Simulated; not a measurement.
# IrS2 (1T sheet): Hubbard U and Hund's J by constrained RPA

Wanted: the parameters of a Hubbard-Kanamori model for IrS2 (1T sheet).

Method: non-magnetic LDA, then constrained RPA, plane waves, PAW.

**1. The starting structure**

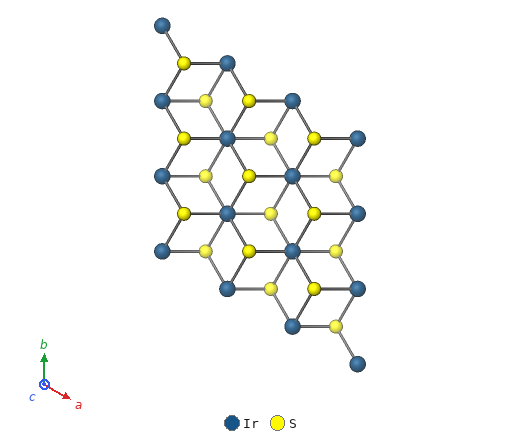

Start, viewed from above; iridium blue, sulfur yellow. 3×3×1 cells are drawn. Some periodic images of atoms are drawn too.

The cell holds 3 atoms: 1 Ir and 2 S. Cell: a = 3.514 Å, b = 3.514 Å, c = 29.617 Å, α = 90.0°, β = 90.0°, γ = 120.0°. Vacuum lies along c.

The structure was relaxed with LDA. The structure was generated from a model, not taken from a measurement. The runs that relaxed it are not among those shown. The program's search for lower electronic states was switched off, so nothing shows that the state found is the lowest. Spin-orbit coupling is left out unless a step names it. The default PAW set here is soft_2. Its files were made with PBE. The Coulomb interaction is cut off across the vacuum.

**2. LDA bands and orbital weights**

This step: DFT, LDA, plane waves, PAW.

File input.yaml:

```yaml
crystal:
  lattice:
    - [0.0, 2.48479422, 2.48479422]
    - [2.48479422, -2.48479422, 0.0]
    - [17.09949059, 17.09949059, -17.09949059]
  atoms:
    - { symbol: Ir, position: [0.0, 0.0, 0.3192165679] }
    - { symbol: S, position: [0.3333333333, 0.6666666667, 0.3586601896] }
    - { symbol: S, position: [0.6666666667, 0.3333333333, 0.2797729462] }
  periodic: [true, true, false]
kpoints:
  mp_grid: { grid: [12, 12, 1] }
  band_path:
    path:
      - [0.0, 0.0, 0.0]
      - [0.5, 0.0, 0.0]
      - [0.33333333, 0.33333333, 0.0]
      - [0.0, 0.0, 0.0]
    npoints: 10
hamiltonian:
  xc: lda
scf:
  occupations: { method: gaussian, width: 0.08 }
  n_extra_bands: 19
  max_iter: 150
  lower_state_search: "off"
output:
  eigenvalues: true
  forces: true
  stress: true
  fatbands: true
  write_density: true
  write_potential: true
  elf: true
  volumetric_format: npy
```

The run is started by

```
$ dft run input.yaml --threads 4 --pin off --max-ram 14745MiB --backend cpu --events-out ev --progress --plain --runs-dir out
```

Numbers of over 12 decimals in the logs are rounded to 6 here.

Log:

```text
scf.n_extra_bands = 19 over 15 filled bands (N_el = 29.0): the run solves 34 bands
Engine: dft, aarch64-unknown-linux-gnu
Pseudopotentials: kind: paw
Pseudopotential: Ir, paw, valence charge 17, recommended cutoff 420 eV (normal), Ir.paw
Pseudopotential: S, paw, valence charge 6, recommended cutoff 420 eV (normal), S.paw
Functional definition: SPW92
  exchange = slater_x
  correlation = pw_c
Crystal: 3 atoms, lattice volume = 316.727 Å³
Basis set: ecut = 420 eV, 6153 PW (Γ)
Bands: 34, of which v1, the nominal top of the filled ones, is band 15 counted from 1 (14 counted from 0)
Symmetry: 12 space group operations
Space group: P-3m1 (ITA 164), of the structure as read, at distance tolerance 6.8e-5 Å
k-points: 19 of 144
Non-local potential: Ir, projectors of the file, l = 0: 3, l = 1: 2, l = 2: 2, l = 3: 1
Non-local potential: S, projectors of the file, l = 0: 2, l = 1: 2, l = 2: 2
PAW form: soft (Blöchl's): semilocal exchange-correlation on the pseudo side does not see the compensation charge
PAW frozen core: Ir, regenerated for the run's functional, and the local potential with it (the file was generated under x = pbe(κ = 0.804, μ = 0.219515), c = pbe(β = 0.066725))
PAW frozen core: S, regenerated for the run's functional, and the local potential with it (the file was generated under x = pbe(κ = 0.804, μ = 0.219515), c = pbe(β = 0.066725))
PAW one-centre angular grid: Ir, 590 points (default); XC on 64 Gauss nodes
PAW one-centre angular grid: S, 110 points (default); XC on 64 Gauss nodes
Initial density: superposition of atomic densities (neutral atoms: chi_scale 0, normalization atom), corrected by the library's trained network
Initial wavefunctions: pseudopotential atomic-orbital guess
Functional: x = slater, c = lda
SCF iter   1: F=—  HF=-13403.115126 eV  |F-HF|=—  |Δ(HF+E_count)|=         —  Δρ=2.81e-3  dr2=1.26e-2  ethr=1.77e-3  ⟨swp⟩=11.9  Hψ=5401  notcnv=0  defer=141
preconditioner: auto → LDOS  [insulator: Δε(μ)=0.114 eV  Ē_g=13.846 eV  σ=0.080 eV  W_gap=0.68  n_scr=16 (ndim 8)  ℏωp=9.6 eV  f_vac=0.792  D(μ)=2.20/eV (n_scr^D=10)  ε∞_Penn≈1.5  β→1.0]
SCF iter   2: F=—  HF=-13403.113687 eV  |F-HF|=—  |Δ(HF+E_count)|=   1.44e-3  Δρ=8.91e-4  dr2=2.76e-3  ethr=4.35e-5  ⟨swp⟩=3.2  Hψ=1381  notcnv=0  defer=243
SCF iter   3: F=—  HF=-13403.113031 eV  |F-HF|=—  |Δ(HF+E_count)|=   6.56e-4  Δρ=3.40e-4  dr2=3.48e-4  ethr=9.50e-6  ⟨swp⟩=3.7  Hψ=832  notcnv=0  defer=243
SCF iter   4: F=—  HF=-13403.113022 eV  |F-HF|=—  |Δ(HF+E_count)|=   8.25e-6  Δρ=9.55e-5  dr2=2.43e-5  ethr=1.20e-6  ⟨swp⟩=3.3  Hψ=850  notcnv=0  defer=243
SCF iter   5: F=—  HF=-13403.112994 eV  |F-HF|=—  |Δ(HF+E_count)|=   2.80e-5  Δρ=2.08e-5  dr2=2.03e-6  ethr=8.40e-8  ⟨swp⟩=2.9  Hψ=872  notcnv=0  defer=240
SCF iter   6: F=—  HF=-13403.112996 eV  |F-HF|=—  |Δ(HF+E_count)|=   1.87e-6  Δρ=6.05e-6  dr2=1.69e-7  ethr=6.99e-9  ⟨swp⟩=3.6  Hψ=929  notcnv=0  defer=239
SCF iter   7: F=-13403.112996 eV  HF=-13403.112996 eV  |F-HF|=7.20e-9  |Δ(HF+E_count)|=   3.68e-8  Δρ=9.90e-7  dr2=2.13e-9  ethr=3.45e-10  ⟨swp⟩=33.4  Hψ=8831  notcnv=0
SCF 1 converged in 7 iterations: F = -13403.112996 eV  dr2 = 2.13e-9
  greatest PAW one-centre occupation: 1.000 electrons in one spin orbital (limit 2), on the Ir atom at site 0 (counted from 0), in its partial waves of l = 0
NSCF: frozen V_eff on 31 k-points
WARN: The output density's exchange-correlation potential varies sharply where the density is thin. Do not read a vacuum level from v_tot or v_xc, or from such a field of the output density. On a cell that repeats whose density bears no net charge and no dipole along the vacuum's axis use v_es (v_loc + v_h of the components); under efield.dipole_correction with no amplitude use v_es + v_field, which holds any externa [...]
SCF converged after 7 iterations
Free energy (F): -13403.112996 eV
Harris-Foulkes:  -13403.112996 eV  (|F-HF|=7.20e-9)
Internal energy: -13403.105434 eV  (E = F + TS)
E sigma→0 (E₀):  -13403.109215 eV
Entropy (-TS):   -0.007562 eV (-2.521 meV/atom)
Fermi energy:    -5.982149 eV
--- Per-component energies (eV) ---
  E_band       = -759.424438
  E_kinetic    = 839.738101
  E_local      = -47254.988120  (includes V_loc(G=0)·N_el)
  E_nonlocal   = 139.309865
  E_hartree    = 23120.609616
  E_xc         = -458.648222
  E_vxc        = -475.008572  (∫ρ·V_xc dr)
  E_paw        = -10091.165826  (= ΣΔE_a)
  E_vpaw       = -249.691162  (= ΣTr[D̂ρ^β])
  E_aug_tail   = 0.000047  (compensation charges beyond the density's cutoff)
  E_ewald      = 20301.321107
  E_core_change = 0.717997  (= ΣΔE_core)
  E_smearing   = -0.007562  (= −TS)
  E_closure    = 0.000000  (closes the sum)
  Σ components = -13403.112996   (vs F -13403.112996, Δ=0.00e0)
--- Forces (eV/Å), atoms counted from 1 ---
  atom   1  Ir     0.00000000     0.00000000     0.00000000
  atom   2  S      0.00194120     0.00194120    -0.00194120
  atom   3  S     -0.00194120    -0.00194120     0.00194120
  max |Σ_I F_I| component: 4.55e-18 eV/Å
--- 2D stress c σ (N/m, compression-positive) ---
       -0.015253       0.007627      -0.007627
        0.007627      -0.015253      -0.007627
       -0.007627      -0.007627      -0.015253
  P = ½ c Tr σ = -0.0229 N/m
--- Band table (eV; the first three rows and the last of 19) ---
  k-point 0: bands = [... 11 lower, -7.1437, -6.6193, -6.6193, -6.2386, -2.0848, -2.0848, -0.8261 (-0.8263°), -0.7180 (-0.7183°), ... 15 higher]
  k-point 1: bands = [... 11 lower, -7.0923, -6.9503, -6.4718, -5.8743, -2.6357, -2.2469, -0.6357 (-0.6361°), -0.4764 (-0.4773°), ... 15 higher]
  k-point 2: bands = [... 11 lower, -7.5014, -6.5837, -6.2489, -5.6542, -3.4820, -2.5444, -0.1875 (-0.1883°), -0.0554 (-0.0571°), ... 15 higher]
  k-point 18: bands = [... 11 lower, -8.6225, -8.0492, -6.2057, -6.2057, -3.3307, -3.3307, 1.2523, 2.7958, ... 15 higher]
  ° read free of the cell's end (the report's vacuum.weakly_bound_levels)
  °? not known for the slab's own: over its row's bound_up_to_ev there, or no deeper under its free states than its continued_xc_part_ev in size
```

Elapsed: 7.3 s, on 4 threads of Arm Neoverse V2, shared host; peak memory 0.65 GiB; 27 s of CPU time.

The electronic bands at the labelled points (eV, zero at the Fermi level):

```tsv
point	band 12	band 13	band 14	band 15	band 16	band 17	band 18	band 19
Γ	-1.16	-0.64	-0.64	-0.26	3.90	3.90	5.16	5.26
M	-1.77	-1.59	-1.49	-1.22	3.58	3.64	5.70	6.28
K	-2.64	-2.07	-0.22	-0.22	2.65	2.65	7.23	8.78
Γ	-1.16	-0.64	-0.64	-0.26	3.90	3.90	5.16	5.26
```

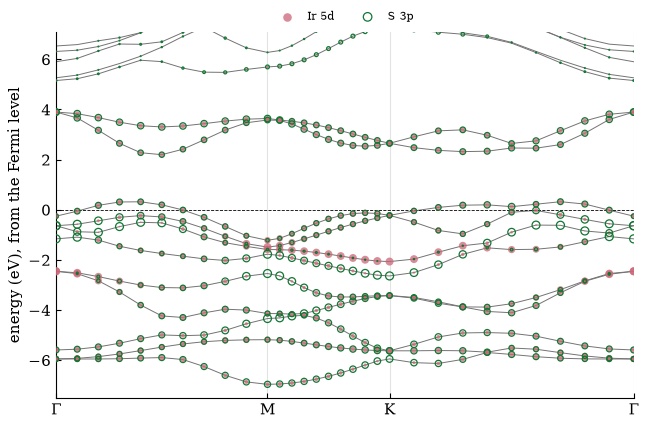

Electronic bands along the path; dots are coloured as in the legend, and their area grows with the weight.

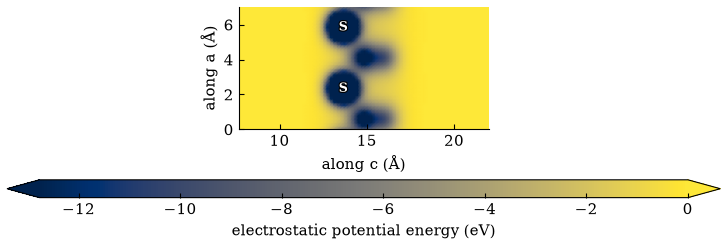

Electrostatic potential energy in the ca plane at fractional y = 0.333, with atoms of S within 0.2 Å of it. With pseudopotentials it is smooth inside the atoms' cores, unlike the true potential. The far vacuum is left out of the map.

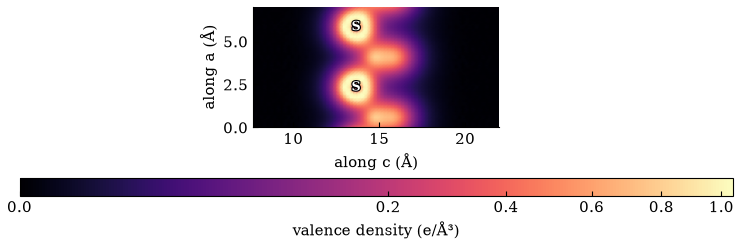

Valence density in the ca plane at fractional y = 0.333, with atoms of S within 0.2 Å of it. It is the smooth field of the valence electrons, not physical close to the nuclei. The colour scale is stretched toward low values. The far vacuum is left out of the map.

**3. Constrained RPA: Ir t2g + anion p, bands v9 to v1, 6×6×1 mesh, medium accuracy**

Constrained RPA screens the interaction with every transition except those inside the target bands, which a later many-body model would treat itself.

This step: constrained RPA on LDA, plane waves, PAW.

input.yaml, the sections that differ from step 2:

```yaml
kpoints:
  mp_grid: { grid: [12, 12, 1] }
output:
  crpa:
    kmesh: [6, 6, 1]
    target_bands: [v9, v1]
    projections:
      - { species: Ir, l: d, shell: 5, orbitals: [dxz, dyz, dxy] }
      - { species: S, l: p, shell: 3 }
  local_orbitals:
    kmesh: [12, 12, 1]
    orbitals:
      - { species: Ir, l: d, shell: 5, orbitals: [dxz, dyz, dxy] }
      - { species: S, l: p, shell: 3 }
    window: { bands: [v9, v1] }
    seedname: lo
# crystal, hamiltonian, scf: as in step 2
```

Log:

```text
[...]
Crystal: 3 atoms, lattice volume = 316.727 Å³
Basis set: ecut = 420 eV, 6153 PW (Γ)
Bands: 34, of which v1, the nominal top of the filled ones, is band 15 counted from 1 (14 counted from 0)
Symmetry: 12 space group operations
[...]
k-points: 19 of 144
[...]
SCF iter   1: F=—  HF=-13403.115090 eV  |F-HF|=—  |Δ(HF+E_count)|=         —  Δρ=2.81e-3  dr2=1.26e-2  ethr=1.77e-3  ⟨swp⟩=11.9  Hψ=5401  notcnv=0  defer=141
[...]
SCF iter   7: F=-13403.112996 eV  HF=-13403.112996 eV  |F-HF|=7.36e-9  |Δ(HF+E_count)|=   3.61e-8  Δρ=9.81e-7  dr2=2.07e-9  ethr=3.45e-10  ⟨swp⟩=21.5  Hψ=6132  notcnv=0
SCF 1 converged in 7 iterations: F = -13403.112996 eV  dr2 = 2.07e-9
[...]
NSCF: frozen V_eff on 22 k-points
[...]
cRPA screening: q 1/36
cRPA screening: q 2/36
cRPA screening: q 6/36 (q-point 3)
cRPA screening: q 10/36 (q-point 4)
cRPA screening: q 12/36 (q-point 8)
cRPA screening: q 14/36 (q-point 9)
cRPA screening: q 18/36 (q-point 10)
cRPA screening: q 22/36 (q-point 11)
cRPA screening: q 26/36 (q-point 12)
cRPA screening: q 28/36 (q-point 15)
cRPA screening: q 30/36 (q-point 16)
cRPA screening: q 34/36 (q-point 17)
cRPA screening: q 36/36 (q-point 22)
SCF converged after 7 iterations
Free energy (F): -13403.112996 eV
[...]
Internal energy: -13403.105434 eV  (E = F + TS)
E sigma→0 (E₀):  -13403.109215 eV
Entropy (-TS):   -0.007562 eV (-2.521 meV/atom)
Fermi energy:    -5.982149 eV
[...]
--- Band table (eV; the first three rows and the last of 19) ---
  k-point 0: bands = [... 11 lower, -7.1437, -6.6193, -6.6193, -6.2386, -2.0848, -2.0848, -0.8261, -0.7180, ... 15 higher]
  k-point 1: bands = [... 11 lower, -7.0923, -6.9503, -6.4718, -5.8743, -2.6357, -2.2469, -0.6357, -0.4764, ... 15 higher]
  k-point 2: bands = [... 11 lower, -7.5014, -6.5837, -6.2489, -5.6542, -3.4820, -2.5444, -0.1875, -0.0554, ... 15 higher]
  k-point 18: bands = [... 11 lower, -8.6225, -8.0492, -6.2057, -6.2057, -3.3307, -3.3307, 1.2523, 2.7958, ... 15 higher]
  the weakly bound empty levels are not read free of the cell's end (no_gap_told)
--- cRPA (band scheme, projected local orbitals): target bands 7..15 (1-based), 9 Wannier function(s), 6×6×1 mesh, 30 bands' worth read of 35 solved, ecut_chi 136.0 eV, v(q+G=0) probe_charge, pair densities all_electron ---
  χ-basis size per q: N_G = 1104..1167
  window electrons = 17.0000, filled by tetrahedron_uncorrected; constrained ε̄⁻¹(q = 0, 0) head = 0.596354; min gauge Gram eig = 0.3099
  Kanamori averages over each shell's own Wannier functions (sites counted from 0, functions from 1):
  Each shell's averages of U are screened by what lies outside the whole window alone: parameters of one model of all the shells.
    Site 0, 5D, 3 of 5 d orbitals (Wannier functions 1, 2, 3; wannier90's mr 2, 3, 5):
      screened: U = 3.7544 eV, U' = 2.9036 eV, J = 0.4051 eV
      screened, to within: U = 6.8e-3 eV, U' = 6.8e-3 eV, J = 6.4e-4 eV
      bare: V = 14.1857 eV, V' = 12.9879 eV, J = 0.5795 eV
    Site 1, 3P, 3 of 3 p orbitals (Wannier functions 4, 5, 6; wannier90's mr 1, 2, 3):
      screened: U = 3.5849 eV, U' = 2.6996 eV, J = 0.3376 eV
      screened, to within: U = 7.1e-3 eV, U' = 7.1e-3 eV, J = 7.2e-4 eV
      bare: V = 11.3624 eV, V' = 9.6620 eV, J = 0.5851 eV
    Site 2, 3P, 3 of 3 p orbitals (Wannier functions 7, 8, 9; wannier90's mr 1, 2, 3):
      screened: U = 3.5849 eV, U' = 2.6996 eV, J = 0.3376 eV
      screened, to within: U = 7.1e-3 eV, U' = 7.1e-3 eV, J = 7.2e-4 eV
      bare: V = 11.3624 eV, V' = 9.6620 eV, J = 0.5851 eV
  Hermiticity witness max|P − P†| over intra, direct and exchange elements: 8.88e-15 eV (screened), 6.80e-17 eV (bare)
  Reality witness max|Im| over intra, direct and exchange elements: 5.52e-12 eV (screened), 1.21e-11 eV (bare)
```

Run time: 4.2 min. Hardware: 4 threads; peak memory 1.8 GiB.

This step gave:

```yaml
u: 3.754 eV
u_prime_inter_orbital: 2.904 eV
j: 0.4051 eV
bare_v: 14.19 eV
bare_j: 0.5795 eV
stated_bound_on_u: 0.006782 eV
u_over_bare_v: 0.2647
electrons_in_the_window: 17.00
head_of_the_constrained_inverse_dielectric_matrix: 0.5964
least_eigenvalue_of_the_projection_s_overlap: 0.3099
target_functions: 9
bands_in_the_sums: 30
r_m_s_miss_of_the_model_bands: 6.97e-4 eV
width_of_the_target_bands: 7.292 eV
weight_of_the_projected_orbitals_in_the_window: 0.9381
```

On the Ir t2g shell, screening brings the on-site interaction from 14.2 eV down to U = 3.75 eV.

Kanamori averages over each shell's functions. Crpa shells, by row:

```tsv
site	element	shell	orbitals	U (eV)	U' (eV)	J (eV)	bare V (eV)	bare V' (eV)	bare J (eV)	bound on U (eV)
1	Ir	5D	3	3.754	2.904	0.4051	14.19	12.99	0.5795	0.006782
2	S	3P	3	3.585	2.7	0.3376	11.36	9.662	0.5851	0.007026
3	S	3P	3	3.585	2.7	0.3376	11.36	9.662	0.5851	0.007026
```

Projected local orbitals of the target window. The electronic bands at the labelled points (eV, zero at the Fermi level; # counts the bands kept):

```tsv
point	#6	#7	#8	#9
Γ	-1.16	-0.64	-0.64	-0.26
M	-1.77	-1.59	-1.49	-1.22
K	-2.64	-2.07	-0.22	-0.22
Γ	-1.16	-0.64	-0.64	-0.26
```

The same for Kohn-Sham, solved directly:

```tsv
point	#6	#7	#8	#9
Γ	-1.16	-0.64	-0.64	-0.26
M	-1.77	-1.59	-1.49	-1.22
K	-2.64	-2.07	-0.22	-0.22
Γ	-1.16	-0.64	-0.64	-0.26
```

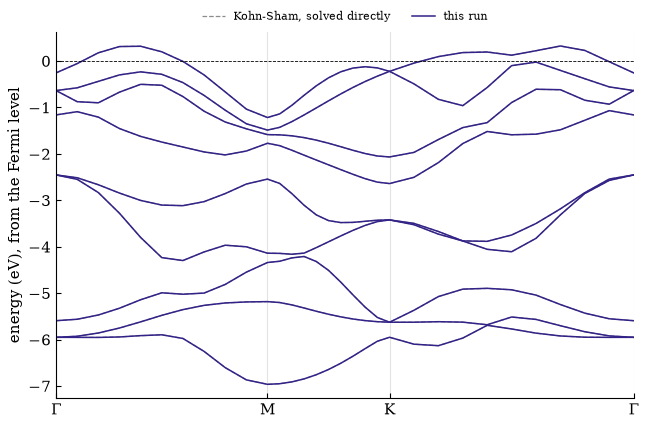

Electronic bands along the path; dashed: Kohn-Sham, solved directly.

Onsite levels, by row:

```tsv
orbital	level less Fermi level (eV)
Ir1 dxz	-2.212
Ir1 dyz	-2.212
Ir1 dxy	-2.212
S2 pz	-3.487
S2 px	-3.487
S2 py	-3.487
S3 pz	-3.487
S3 px	-3.487
S3 py	-3.487
```

Largest distinct elements between sites. Hoppings, by row:

```tsv
from	to	cell	distance (Å)	t (eV)
S2 py	S3 py	-1 1 0	4.682	1.245
S3 pz	Ir1 dxz	1 1 0	2.341	0.8266
S3 py	S2 py	0 -1 0	3.094	0.3967
Ir1 dxy	Ir1 dxy	0 -1 0	3.514	-0.3248
S2 px	Ir1 dxy	0 0 0	2.341	-0.2551
S2 px	S2 px	0 1 0	3.514	0.2084
S2 px	S2 py	0 1 0	3.514	-0.204
S3 py	Ir1 dxy	1 -1 0	5.493	-0.1831
S3 pz	S2 py	-1 -1 0	4.682	0.1812
S2 py	S3 px	-1 0 0	3.094	0.1646
S3 px	S3 py	0 1 0	3.514	0.0854
S2 px	S3 px	-2 -2 0	7.679	0.085
```

(Part 1 of 2 ends here.)

[Paths, hosts, dates, memory and timing lines, banners, echoed tables and standing remarks are left out of the program output.]

[Logs are printed without paths, hosts, clocks, repeated set-up lines and the standing remarks that a program may print on its own settings, such as how far it seeks lower states.]

[Runs of the session that timed out or met a known fault of the program may be left out.]

[Hosts, paths, dates, database ids (printed as entryN), source tags and the programs' standing remarks are cut or masked in the printed files.]
